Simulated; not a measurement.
**Run report: Pt, geometry relaxation (part 1 of 2)**

The run: geometry relaxation of Pt (Fm-3m, 3 atoms in the cell). Method and program: DFT PBE, scalar-relativistic, plane waves, PAW, no spin polarisation.

The structure was made by a generator, so it may or may not be a known phase.

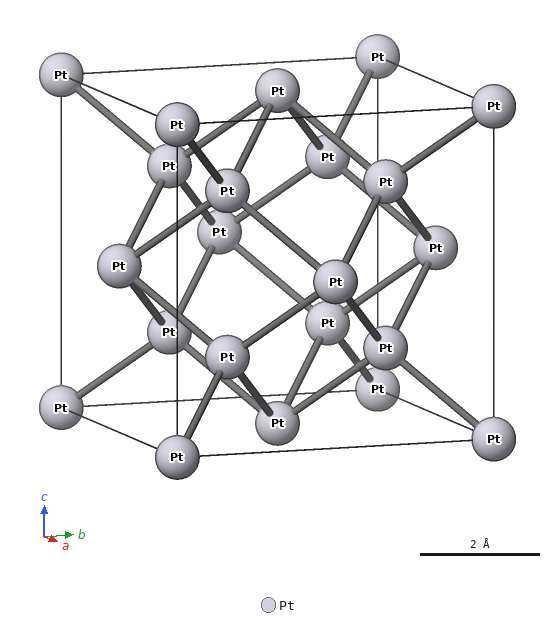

Fig. 1: The starting structure (ball-and-stick view of the cell 4 times as large as that of the calculation, set on its symmetry axes, seen slightly off an axis). An atom can appear more than once, as a periodic image.

Summary:

| quantity | value |
| --- | --- |
| outcome | converged |
| space group (tolerance 0.01 Å) | Fm-3m (225) |
| electrons treated | 54 |
| free energy | −37567.7491 eV |
| Fermi energy | 17.714 eV |
| gap on the k-point mesh | none (metallic) |
| pressure | 0.18 GPa |
| final volume | 55.89 Å³ |
| largest force (length of the vector) at the end | under 0.001 eV/Å |
| final cell | a = 4.292 Å, b = 4.292 Å, c = 4.292 Å, α = 60.00°, β = 60.00°, γ = 60.00° |
| hardware | 1 thread of Intel Xeon @ 2.50GHz (Skylake/Cascade Lake), 189 GiB of memory available, shared host |
| wall time | 16 s |
| peak memory | 0.34 GiB |

Remarks:

Spin–orbit coupling is left out, which matters for Pt.

Input:
```yaml
crystal:
  lattice:
    - [0.0, 2.83525927, 2.83525927]
    - [2.83525927, 0.0, 2.83525927]
    - [2.83525927, 2.83525927, 0.0]
  atoms:
    - { symbol: Pt, position: [0.25, 0.25, 0.25] }
    - { symbol: Pt, position: [0.0, 0.0, 0.0] }
    - { symbol: Pt, position: [0.75, 0.75, 0.75] }
basis:
  ecutwfc: 420
kpoints:
  mp_grid: { grid: [6, 6, 6] }
hamiltonian:
  xc: pbe
scf:
  occupations: { method: gaussian, width: 0.1 }
  lower_state_search: "off"
output:
  forces: true
  stress: true
  eigenvalues: true
relax:
  adjacent_minimum: "off"
  f_tol: 0.04
  max_steps: 70
  cell: { stress_tol: 0.4 }
```

Command:
```bash
dft run input.yaml --threads 1 --pin off --max-ram 2560MiB --backend cpu --events-out ev --progress --plain --runs-dir out
```

What the program printed:
```
Engine: dft, x86_64-unknown-linux-gnu
Pseudopotentials: kind: paw
Pseudopotential: Pt, paw, valence charge 18, recommended cutoff 420 eV (normal), Pt.paw
Functional definition: PBE
  parameter kappa = 0.804
  parameter beta = 0.06672455060314922
  exchange = pbe_x(kappa = kappa, mu = beta*pi^2/3)
  correlation = pbe_c(beta = beta)
Crystal: 3 atoms, lattice volume = 45.584 Å³
Basis set: ecut = 420 eV, 893 PW (Γ), exchange–correlation on 54×54×54 points (8 copies of the dense FFT grid, shifted against one another)
Bands: 33, of which v1, the nominal top of the filled ones, is band 27 counted from 1 (26 counted from 0)
Symmetry: 48 space group operations
Space group: Fm-3m (ITA 225), of the structure as read, at distance tolerance 3.6e-5 Å
k-points: 16 of 216
Non-local potential: Pt, projectors of the file, l = 0: 3, l = 1: 2, l = 2: 2, l = 3: 1
PAW form: soft (Blöchl's): semilocal exchange-correlation on the pseudo side does not see the compensation charge
PAW one-centre angular grid: Pt, 590 points (default); XC on 64 Gauss nodes
Initial density: superposition of atomic densities (neutral atoms: chi_scale 0, normalization atom), corrected by the library's trained network
Initial wavefunctions: pseudopotential atomic-orbital guess
Functional: x = pbe(κ = 0.804, μ = 0.2195149727645171), c = pbe(β = 0.06672455060314922)
SCF iter   1: F=—  HF=-37566.062396 eV  |F-HF|=—  |Δ(HF+E_count)|=         —  Δρ=8.37e-3  dr2=2.57e-2  ethr=1.77e-3  ⟨swp⟩=6.1  Hψ=2041  notcnv=0  defer=2
preconditioner: auto → LDOS  [metal: Δε(μ)=0.023 eV  Ē_g=9.936 eV  σ=0.100 eV  W_gap=0.13  n_scr=14 (ndim 8)  ℏωp=30.1 eV  f_vac=0.016  D(μ)=6.04/eV (n_scr^D=88)  β→1.0]
SCF iter   2: F=—  HF=-37566.060733 eV  |F-HF|=—  |Δ(HF+E_count)|=   1.66e-3  Δρ=2.98e-3  dr2=6.56e-3  ethr=4.77e-5  ⟨swp⟩=1.9  Hψ=723  notcnv=0  defer=4
SCF iter   3: F=—  HF=-37566.060078 eV  |F-HF|=—  |Δ(HF+E_count)|=   6.55e-4  Δρ=2.00e-3  dr2=2.86e-3  ethr=1.21e-5  ⟨swp⟩=2.4  Hψ=745  notcnv=0  defer=4
SCF iter   4: F=—  HF=-37566.059666 eV  |F-HF|=—  |Δ(HF+E_count)|=   4.12e-4  Δρ=9.45e-4  dr2=5.62e-4  ethr=5.30e-6  ⟨swp⟩=2.8  Hψ=843  notcnv=0  defer=4
SCF iter   5: F=—  HF=-37566.059545 eV  |F-HF|=—  |Δ(HF+E_count)|=   1.21e-4  Δρ=1.25e-4  dr2=7.77e-6  ethr=1.04e-6  ⟨swp⟩=2.0  Hψ=724  notcnv=0  defer=4
SCF iter   6: F=—  HF=-37566.059549 eV  |F-HF|=—  |Δ(HF+E_count)|=   3.71e-6  Δρ=2.38e-5  dr2=3.33e-7  ethr=1.44e-8  ⟨swp⟩=2.0  Hψ=753  notcnv=0  defer=4
SCF iter   7: F=-37566.059549 eV  HF=-37566.059549 eV  |F-HF|=1.89e-10  |Δ(HF+E_count)|=   4.68e-8  Δρ=4.76e-6  dr2=9.52e-9  ethr=1.85e-10  ⟨swp⟩=8.6  Hψ=2089  notcnv=0
SCF 1 converged in 7 iterations: F = -37566.059549 eV  dr2 = 9.52e-9
  greatest PAW one-centre occupation: 1.000 electrons in one spin orbital (limit 2), on the Pt atom at site 1 (counted from 0), in its partial waves of l = 0
relax step   1: F+E_penalty+E_count = -37566.05954891 eV  Δ(F+E_penalty+E_count) = +0.000e0 eV  max|allowed force component| = 2.159e-17 eV/Å  Δτ_max = 0.0000 Å  P = +64.634 GPa  Ω = 45.584 Å³  (7 SCF iters, dr2 threshold 1.00e-7 eV, accepted)
Crystal: 3 atoms, lattice volume = 52.580 Å³
Basis set: ecut = 420 eV, 965 PW (Γ), exchange–correlation on 54×54×54 points (8 copies of the dense FFT grid, shifted against one another)
Initial density: handed on by an earlier stage of this run
Initial wavefunctions: those handed on with the density
iter 1 solved again at ethr=6.41e-5 eV; its pass at ethr=3.10e-3 eV (dr2=3.46e-2 eV) is discarded
SCF iter   1: F=—  HF=-37567.615438 eV  |F-HF|=—  |Δ(HF+E_count)|=         —  Δρ=1.09e-2  dr2=3.45e-2  ethr=6.41e-5  ⟨swp⟩=1.1  Hψ=2782  notcnv=0
preconditioner: auto → LDOS  [metal: Δε(μ)=0.043 eV  Ē_g=8.596 eV  σ=0.100 eV  W_gap=0.24  n_scr=14 (ndim 8)  ℏωp=28.0 eV  f_vac=0.031  D(μ)=7.54/eV (n_scr^D=112)  β→1.0]
SCF iter   2: F=—  HF=-37567.614527 eV  |F-HF|=—  |Δ(HF+E_count)|=   9.11e-4  Δρ=2.18e-3  dr2=3.88e-3  ethr=6.40e-5  ⟨swp⟩=1.1  Hψ=531  notcnv=0
SCF iter   3: F=—  HF=-37567.614467 eV  |F-HF|=—  |Δ(HF+E_count)|=   6.02e-5  Δρ=1.47e-3  dr2=2.04e-3  ethr=7.18e-6  ⟨swp⟩=1.2  Hψ=532  notcnv=0
SCF iter   4: F=—  HF=-37567.614221 eV  |F-HF|=—  |Δ(HF+E_count)|=   2.47e-4  Δρ=4.74e-4  dr2=1.90e-4  ethr=3.79e-6  ⟨swp⟩=2.2  Hψ=686  notcnv=0
SCF iter   5: F=—  HF=-37567.614150 eV  |F-HF|=—  |Δ(HF+E_count)|=   7.06e-5  Δρ=2.01e-4  dr2=2.96e-5  ethr=3.52e-7  ⟨swp⟩=2.3  Hψ=791  notcnv=0
SCF iter   6: F=—  HF=-37567.614149 eV  |F-HF|=—  |Δ(HF+E_count)|=   8.09e-7  Δρ=8.93e-5  dr2=4.62e-6  ethr=5.48e-8  ⟨swp⟩=2.8  Hψ=873  notcnv=0
SCF iter   7: F=-37567.614148 eV  HF=-37567.614148 eV  |F-HF|=4.73e-8  |Δ(HF+E_count)|=   1.14e-6  Δρ=1.50e-5  dr2=9.78e-8  ethr=5.56e-10  ⟨swp⟩=3.2  Hψ=2233  notcnv=0
SCF 2 converged in 7 iterations: F = -37567.614148 eV  dr2 = 9.78e-8
relax step   2: F+E_penalty+E_count = -37567.61414803 eV  Δ(F+E_penalty+E_count) = -1.555e0 eV  max|allowed force component| = 2.344e-16 eV/Å  Δτ_max = 0.0000 Å  P = +13.409 GPa  Ω = 52.580 Å³  energy of the carried Pulay correction = -4.183e-3 eV  (7 SCF iters, dr2 threshold 3.00e-7 eV, accepted)
Crystal: 3 atoms, lattice volume = 54.778 Å³
Basis set: ecut = 420 eV, 1067 PW (Γ), exchange–correlation on 54×54×54 points (8 copies of the dense FFT grid, shifted against one another)
iter 1 solved again at ethr=7.27e-6 eV; its pass at ethr=3.10e-3 eV (dr2=3.93e-3 eV) is discarded
SCF iter   1: F=—  HF=-37567.730350 eV  |F-HF|=—  |Δ(HF+E_count)|=         —  Δρ=3.35e-3  dr2=3.97e-3  ethr=7.27e-6  ⟨swp⟩=1.6  Hψ=2355  notcnv=0
preconditioner: auto → LDOS  [metal: Δε(μ)=0.040 eV  Ē_g=8.245 eV  σ=0.100 eV  W_gap=0.22  n_scr=14 (ndim 8)  ℏωp=27.5 eV  f_vac=0.036  D(μ)=7.97/eV (n_scr^D=136)  β→1.0]
SCF iter   2: F=—  HF=-37567.729700 eV  |F-HF|=—  |Δ(HF+E_count)|=   6.50e-4  Δρ=8.51e-4  dr2=2.46e-4  ethr=7.27e-6  ⟨swp⟩=2.1  Hψ=752  notcnv=0
SCF iter   3: F=—  HF=-37567.729726 eV  |F-HF|=—  |Δ(HF+E_count)|=   2.57e-5  Δρ=4.59e-4  dr2=1.38e-4  ethr=4.55e-7  ⟨swp⟩=2.0  Hψ=922  notcnv=0
SCF iter   4: F=—  HF=-37567.729698 eV  |F-HF|=—  |Δ(HF+E_count)|=   2.78e-5  Δρ=1.99e-4  dr2=3.56e-5  ethr=2.56e-7  ⟨swp⟩=2.1  Hψ=765  notcnv=0
SCF iter   5: F=—  HF=-37567.729693 eV  |F-HF|=—  |Δ(HF+E_count)|=   4.91e-6  Δρ=7.51e-5  dr2=6.05e-6  ethr=6.59e-8  ⟨swp⟩=1.2  Hψ=545  notcnv=0
SCF iter   6: F=—  HF=-37567.729692 eV  |F-HF|=—  |Δ(HF+E_count)|=   7.96e-7  Δρ=2.89e-5  dr2=7.15e-7  ethr=1.12e-8  ⟨swp⟩=1.0  Hψ=528  notcnv=0
SCF iter   7: F=-37567.729692 eV  HF=-37567.729692 eV  |F-HF|=1.13e-9  |Δ(HF+E_count)|=   9.87e-8  Δρ=4.67e-6  dr2=1.87e-8  ethr=5.56e-10  ⟨swp⟩=4.0  Hψ=1672  notcnv=0
SCF 3 converged in 7 iterations: F = -37567.729692 eV  dr2 = 1.87e-8
relax step   3: F+E_penalty+E_count = -37567.72969197 eV  Δ(F+E_penalty+E_count) = -1.155e-1 eV  max|allowed force component| = 2.930e-16 eV/Å  Δτ_max = 0.0000 Å  P = +3.988 GPa  Ω = 54.778 Å³  energy of the carried Pulay correction = -5.378e-3 eV  (7 SCF iters, dr2 threshold 3.00e-7 eV, accepted)
Crystal: 3 atoms, lattice volume = 55.765 Å³
iter 1 solved again at ethr=1.47e-6 eV; its pass at ethr=3.10e-3 eV (dr2=7.92e-4 eV) is discarded
SCF iter   1: F=—  HF=-37567.742770 eV  |F-HF|=—  |Δ(HF+E_count)|=         —  Δρ=1.52e-3  dr2=8.85e-4  ethr=1.47e-6  ⟨swp⟩=2.1  Hψ=2436  notcnv=0
preconditioner: auto → LDOS  [metal: Δε(μ)=0.038 eV  Ē_g=8.096 eV  σ=0.100 eV  W_gap=0.21  n_scr=14 (ndim 8)  ℏωp=27.2 eV  f_vac=0.040  D(μ)=8.12/eV (n_scr^D=136)  β→1.0]
SCF iter   2: F=—  HF=-37567.742604 eV  |F-HF|=—  |Δ(HF+E_count)|=   1.66e-4  Δρ=4.43e-4  dr2=6.61e-5  ethr=1.47e-6  ⟨swp⟩=2.0  Hψ=767  notcnv=0
SCF iter   3: F=—  HF=-37567.742604 eV  |F-HF|=—  |Δ(HF+E_count)|=   3.26e-7  Δρ=2.06e-4  dr2=2.70e-5  ethr=1.22e-7  ⟨swp⟩=2.0  Hψ=922  notcnv=0
SCF iter   4: F=—  HF=-37567.742599 eV  |F-HF|=—  |Δ(HF+E_count)|=   5.46e-6  Δρ=1.00e-4  dr2=7.29e-6  ethr=4.99e-8  ⟨swp⟩=1.9  Hψ=746  notcnv=0
SCF iter   5: F=—  HF=-37567.742597 eV  |F-HF|=—  |Δ(HF+E_count)|=   1.43e-6  Δρ=3.25e-5  dr2=9.92e-7  ethr=1.35e-8  ⟨swp⟩=2.6  Hψ=738  notcnv=0
SCF iter   6: F=-37567.742597 eV  HF=-37567.742597 eV  |F-HF|=1.16e-7  |Δ(HF+E_count)|=   1.46e-7  Δρ=1.16e-5  dr2=1.24e-7  ethr=5.56e-10  ⟨swp⟩=4.0  Hψ=1691  notcnv=0
SCF 4 converged in 6 iterations: F = -37567.742597 eV  dr2 = 1.24e-7
relax step   4: F+E_penalty+E_count = -37567.74259697 eV  Δ(F+E_penalty+E_count) = -1.291e-2 eV  max|allowed force component| = 2.452e-16 eV/Å  Δτ_max = 0.0000 Å  P = +0.436 GPa  Ω = 55.765 Å³  energy of the carried Pulay correction = -5.897e-3 eV  (6 SCF iters, dr2 threshold 3.00e-7 eV, accepted)
Crystal: 3 atoms, lattice volume = 55.892 Å³
iter 1 solved again at ethr=1.66e-8 eV; its pass at ethr=3.10e-3 eV (dr2=8.95e-6 eV) is discarded
SCF iter   1: F=—  HF=-37567.742712 eV  |F-HF|=—  |Δ(HF+E_count)|=         —  Δρ=2.00e-4  dr2=1.61e-5  ethr=1.66e-8  ⟨swp⟩=2.6  Hψ=2453  notcnv=0
preconditioner: auto → LDOS  [metal: Δε(μ)=0.038 eV  Ē_g=8.075 eV  σ=0.100 eV  W_gap=0.21  n_scr=14 (ndim 8)  ℏωp=27.2 eV  f_vac=0.040  D(μ)=8.14/eV (n_scr^D=136)  β→1.0]
SCF iter   2: F=—  HF=-37567.742705 eV  |F-HF|=—  |Δ(HF+E_count)|=   6.78e-6  Δρ=6.38e-5  dr2=1.48e-6  ethr=1.66e-8  ⟨swp⟩=2.0  Hψ=773  notcnv=0
SCF iter   3: F=—  HF=-37567.742705 eV  |F-HF|=—  |Δ(HF+E_count)|=   5.55e-9  Δρ=2.90e-5  dr2=5.70e-7  ethr=5.56e-10  ⟨swp⟩=5.5  Hψ=2068  notcnv=0
SCF iter   4: F=-37567.742705 eV  HF=-37567.742705 eV  |F-HF|=1.57e-7  |Δ(HF+E_count)|=   1.03e-7  Δρ=1.50e-5  dr2=1.79e-7  ethr=5.56e-10  ⟨swp⟩=4.0  Hψ=1611  notcnv=0
SCF 5 converged in 4 iterations: F = -37567.742705 eV  dr2 = 1.79e-7
relax step   5: F+E_penalty+E_count = -37567.74270498 eV  Δ(F+E_penalty+E_count) = -1.080e-4 eV  max|allowed force component| = 2.668e-16 eV/Å  Δτ_max = 0.0000 Å  P = +0.003 GPa  Ω = 55.892 Å³  energy of the carried Pulay correction = -5.964e-3 eV  (4 SCF iters, dr2 threshold 3.00e-7 eV, accepted)
Basis set: ecut = 420 eV, 1067 PW (Γ), exchange–correlation on 60×60×60 points (8 copies of the dense FFT grid, shifted against one another)
Initial wavefunctions: pseudopotential atomic-orbital guess (no wavefunctions were taken with the density)
iter 1 solved again at ethr=9.95e-8 eV; its pass at ethr=3.10e-3 eV (dr2=5.37e-5 eV) is discarded
SCF iter   1: F=—  HF=-37567.747138 eV  |F-HF|=—  |Δ(HF+E_count)|=         —  Δρ=8.32e-4  dr2=1.65e-5  ethr=9.95e-8  ⟨swp⟩=3.9  Hψ=3276  notcnv=0
preconditioner: auto → LDOS  [metal: Δε(μ)=0.038 eV  Ē_g=8.074 eV  σ=0.100 eV  W_gap=0.21  n_scr=14 (ndim 8)  ℏωp=27.2 eV  f_vac=0.038  D(μ)=8.14/eV (n_scr^D=136)  β→1.0]
SCF iter   2: F=—  HF=-37567.749112 eV  |F-HF|=—  |Δ(HF+E_count)|=   1.97e-3  Δρ=5.43e-5  dr2=1.37e-6  ethr=3.05e-8  ⟨swp⟩=2.0  Hψ=749  notcnv=0
SCF iter   3: F=—  HF=-37567.749102 eV  |F-HF|=—  |Δ(HF+E_count)|=   1.02e-5  Δρ=2.26e-5  dr2=2.29e-7  ethr=2.53e-9  ⟨swp⟩=2.4  Hψ=892  notcnv=0
SCF iter   4: F=—  HF=-37567.749102 eV  |F-HF|=—  |Δ(HF+E_count)|=   3.00e-8  Δρ=3.85e-6  dr2=1.51e-8  ethr=4.24e-10  ⟨swp⟩=2.3  Hψ=867  notcnv=0
SCF iter   5: F=—  HF=-37567.749102 eV  |F-HF|=—  |Δ(HF+E_count)|=   4.47e-9  Δρ=1.87e-6  dr2=4.01e-9  ethr=3.56e-12  ⟨swp⟩=4.3  Hψ=1765  notcnv=0
SCF iter   6: F=-37567.749102 eV  HF=-37567.749102 eV  |F-HF|=7.42e-10  |Δ(HF+E_count)|=  3.27e-10  Δρ=9.15e-7  dr2=8.03e-10  ethr=3.56e-12  ⟨swp⟩=4.0  Hψ=1684  notcnv=0
SCF 6 converged in 6 iterations: F = -37567.749102 eV  dr2 = 8.03e-10
relax step   6: F+E_penalty+E_count = -37567.74910201 eV  Δ(F+E_penalty+E_count) = -6.397e-3 eV  max|allowed force component| = 2.328e-16 eV/Å  Δτ_max = 0.0000 Å  P = +0.181 GPa  Ω = 55.892 Å³  stress off target by 1.81e-1 GPa  SCF on the basis re-selected at this cell (its energy is not comparable with the rows above)  (6 SCF iters)
```
